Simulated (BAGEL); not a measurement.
# [C2H2NS2]+ (SMILES c1ns[cH+]s1): levels of theory compared

Aim: a comparison of 4 runs (HF/STO-3G, HF/3-21G, HF/6-31G*, HF/def2-SVP) of [C2H2NS2]+. 

The results are computed with BAGEL 1.2.2.

2 further runs of the same task are left out: 2 set aside as unsound or not needed.

### Step 1. The system as given

[C2H2NS2]+ has 7 atoms, charge +1, and is taken as a singlet. As SMILES, `c1ns[cH+]s1`. The C4–H7 distance was set to 1.400 Å, away from the relaxed value.

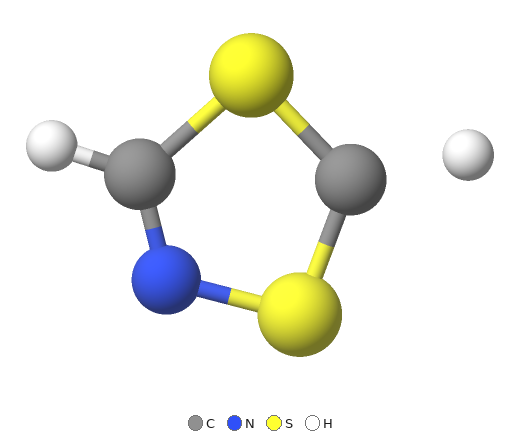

Viewed from a chosen angle; carbon grey, nitrogen blue, sulfur yellow, hydrogen white.

### Step 2. The energy at HF/STO-3G (density fitting with qzvpp-jkfit) (run 1)

File input.json:

```json
{ "bagel" : [

{
  "title" : "molecule",
  "basis" : "sto-3g",
  "df_basis" : "qzvpp-jkfit",
  "angstrom" : true,
  "geometry" : [
    { "atom" : "C", "xyz" : [   -0.844972,    0.650865,    1.086605 ] },
    { "atom" : "N", "xyz" : [   -0.191872,   -0.309525,    1.608475 ] },
    { "atom" : "S", "xyz" : [    0.787308,   -1.171095,    0.669535 ] },
    { "atom" : "C", "xyz" : [    0.471228,   -0.315425,   -0.751875 ] },
    { "atom" : "S", "xyz" : [   -0.621902,    0.953425,   -0.614385 ] },
    { "atom" : "H", "xyz" : [   -1.516052,    1.263435,    1.666745 ] },
    { "atom" : "H", "xyz" : [    1.077210,   -0.632560,   -1.973550 ] }
  ]
},
{ "title" : "hf", "charge" : 1 },
{ "title" : "print", "file" : "orbitals.molden", "orbitals" : true }

]}
```

Started as:

```sh
$ BAGEL_NUM_THREADS=1 BAGEL input.json > input.out
```

What it wrote:

```text
* using 1 threads per process

  ===============================================================
  ===============================================================

  *** Geometry ***

  { "atom" : "C", "xyz" : [     -1.596766,      1.229957,      2.053386 ] },
  { "atom" : "N", "xyz" : [     -0.362586,     -0.584917,      3.039577 ] },
  { "atom" : "S", "xyz" : [      1.487796,     -2.213049,      1.265238 ] },
  { "atom" : "C", "xyz" : [      0.890492,     -0.596067,     -1.420838 ] },
  { "atom" : "S", "xyz" : [     -1.175224,      1.801712,     -1.161019 ] },
  { "atom" : "H", "xyz" : [     -2.864923,      2.387546,      3.149692 ] },
  { "atom" : "H", "xyz" : [      2.035632,     -1.195365,     -3.729469 ] },

  Number of auxiliary basis functions:      519

  Since a DF basis is specified, we compute 2- and 3-index integrals:
    o Being stored without compression. Storage requirement is 0.005 GB

  Number of basis functions:       35
  Number of electrons      :       53

    * METHOD: MOLECULE                             0.21

  *** RHF ***

  === Nuclear Repulsion ===
   273.3541479787

      * DIIS with orbital gradients will be used.

  === RHF iteration (sto-3g) ===
      0       -915.67550818          0.01792571           0.03
      1       -915.74561989          0.01208532           0.03
      2       -915.79389935          0.00157110           0.03
[... 12 lines of this table left out ...]
     15       -915.79570561          0.00000001           0.03
    * SCF iteration converged.

    * Permanent dipole moment:
           (   -0.270866,    -0.096763,     1.257544) a.u.

    * METHOD: HF                                   0.52

    * METHOD: PRINT                                0.00

  ===============================================================
```

Wall time 0.85 s (1 thread of Arm Neoverse V1, shared host).

### Step 3. The energy at HF/3-21G (density fitting with qzvpp-jkfit) (run 2)

File job.json:

```json
{ "bagel": [

{
  "title": "molecule",
  "basis": "3-21g",
  "df_basis": "qzvpp-jkfit",
  "angstrom": "true",
  "geometry": [
    { "atom": "C", "xyz": [      -0.844972,       0.650865,       1.086605 ] },
    { "atom": "N", "xyz": [      -0.191872,      -0.309525,       1.608475 ] },
    { "atom": "S", "xyz": [       0.787308,      -1.171095,       0.669535 ] },
    { "atom": "C", "xyz": [       0.471228,      -0.315425,      -0.751875 ] },
    { "atom": "S", "xyz": [      -0.621902,       0.953425,      -0.614385 ] },
    { "atom": "H", "xyz": [      -1.516052,       1.263435,       1.666745 ] },
    { "atom": "H", "xyz": [       1.077210,      -0.632560,      -1.973550 ] }
  ]
},

{
  "title": "hf",
  "charge": 1
},

{
  "title": "print",
  "file": "orbitals.molden",
  "orbitals": "true"
}

]}
```

Started as:

```sh
$ BAGEL_NUM_THREADS=1 BAGEL job.json > job.out
```

What it wrote:

```text
* using 1 threads per process

  ===============================================================
  ===============================================================

  *** Geometry ***

  { "atom" : "C", "xyz" : [     -1.596766,      1.229957,      2.053386 ] },
  { "atom" : "N", "xyz" : [     -0.362586,     -0.584917,      3.039577 ] },
  { "atom" : "S", "xyz" : [      1.487796,     -2.213049,      1.265238 ] },
  { "atom" : "C", "xyz" : [      0.890492,     -0.596067,     -1.420838 ] },
  { "atom" : "S", "xyz" : [     -1.175224,      1.801712,     -1.161019 ] },
  { "atom" : "H", "xyz" : [     -2.864923,      2.387546,      3.149692 ] },
  { "atom" : "H", "xyz" : [      2.035632,     -1.195365,     -3.729469 ] },

  Number of auxiliary basis functions:      519

  Since a DF basis is specified, we compute 2- and 3-index integrals:
    o Being stored without compression. Storage requirement is 0.013 GB

  Number of basis functions:       57
  Number of electrons      :       53

    * METHOD: MOLECULE                             0.21

  *** RHF ***

  === Nuclear Repulsion ===
   273.3541479787

      * DIIS with orbital gradients will be used.

  === RHF iteration (3-21g) ===
      0       -921.20480824          0.01603753           0.05
      1       -921.27424322          0.01236519           0.04
      2       -921.31457493          0.00200361           0.04
[... 14 lines of this table left out ...]
     17       -921.31736095          0.00000001           0.05
    * SCF iteration converged.

    * Permanent dipole moment:
           (   -0.157210,    -0.224423,     1.228219) a.u.

    * METHOD: HF                                   0.93

    * METHOD: PRINT                                0.01

  ===============================================================
```

It took 1.3 s on 1 thread of Arm Neoverse V1, shared host; peak memory 0.096 GiB.

Run 3 isn't shown in full; the table further down has it.

### Step 4. A single-point energy at HF/def2-SVP (density fitting with qzvpp-jkfit) (run 4)

Changes to job.json since step 3:

```diff
@@ -4,5 +4,5 @@
   "title": "molecule",
-  "basis": "3-21g",
+  "basis": "svp",
   "df_basis": "qzvpp-jkfit",
-  "angstrom": "true",
+  "angstrom": true,
   "geometry": [
@@ -26,3 +26,3 @@
   "file": "orbitals.molden",
-  "orbitals": "true"
+  "orbitals": true
 }
```

Started as:

```sh
$ BAGEL_NUM_THREADS=1 BAGEL job.json > job.out
```

What it wrote:

```text
* using 1 threads per process

  ===============================================================
  ===============================================================

  *** Geometry ***

  { "atom" : "C", "xyz" : [     -1.596766,      1.229957,      2.053386 ] },
  { "atom" : "N", "xyz" : [     -0.362586,     -0.584917,      3.039577 ] },
  { "atom" : "S", "xyz" : [      1.487796,     -2.213049,      1.265238 ] },
  { "atom" : "C", "xyz" : [      0.890492,     -0.596067,     -1.420838 ] },
  { "atom" : "S", "xyz" : [     -1.175224,      1.801712,     -1.161019 ] },
  { "atom" : "H", "xyz" : [     -2.864923,      2.387546,      3.149692 ] },
  { "atom" : "H", "xyz" : [      2.035632,     -1.195365,     -3.729469 ] },

  Number of auxiliary basis functions:      519

  Since a DF basis is specified, we compute 2- and 3-index integrals:
    o Being stored without compression. Storage requirement is 0.032 GB

  Number of basis functions:       88
  Number of electrons      :       53

    * METHOD: MOLECULE                             0.27

  *** RHF ***

  === Nuclear Repulsion ===
   273.3541479787

      * DIIS with orbital gradients will be used.

  === RHF iteration (svp) ===
      0       -925.57201647          0.01286210           0.08
      1       -925.64981017          0.00865631           0.08
      2       -925.69259067          0.00220182           0.08
[... 15 lines of this table left out ...]
     18       -925.69740047          0.00000000           0.08
    * SCF iteration converged.

    * Permanent dipole moment:
           (   -0.150041,    -0.196445,     1.120201) a.u.

    * METHOD: HF                                   1.61

    * METHOD: PRINT                                0.02

  ===============================================================
```

Run time: 2 s. Hardware: 1 thread of Arm Neoverse V1, shared host; peak memory 0.14 GiB.

### Step 5. All runs side by side

| run | level | energy (Eh) | HOMO energy (eV) | LUMO energy (eV) | HOMO–LUMO gap (eV) | wall time |
| --- | --- | --- | --- | --- | --- | --- |
| 1 | HF/STO-3G (density fitting with qzvpp-jkfit) | -915.795706 | -15.51 | -2.23 | 13.28 | 0.85 s |
| 2 | HF/3-21G (density fitting with qzvpp-jkfit) | -921.317361 | -17.21 | -5.10 | 12.11 | 1.3 s |
| 3 | HF/6-31G* (density fitting with qzvpp-jkfit, spherical functions) | -926.019071 | -16.65 | -4.71 | 11.94 | 2 s |
| 4 | HF/def2-SVP (density fitting with qzvpp-jkfit) | -925.697400 | -16.82 | -4.88 | 11.94 | 2 s |

### Step 6. Summary of results

```
            quantity          value
 run 4: total energy  -925.69740 Eh
  run 4: HOMO energy      -16.82 eV
  run 4: LUMO energy       -4.88 eV
run 4: HOMO–LUMO gap       11.94 eV
```

**Reading.** The HOMO–LUMO gap runs from 11.94 eV (HF/def2-SVP) to 13.28 eV (HF/STO-3G). In run 1 the basis is minimal, so the values are rough. All runs together took 6.1 s, the longest 2 s.
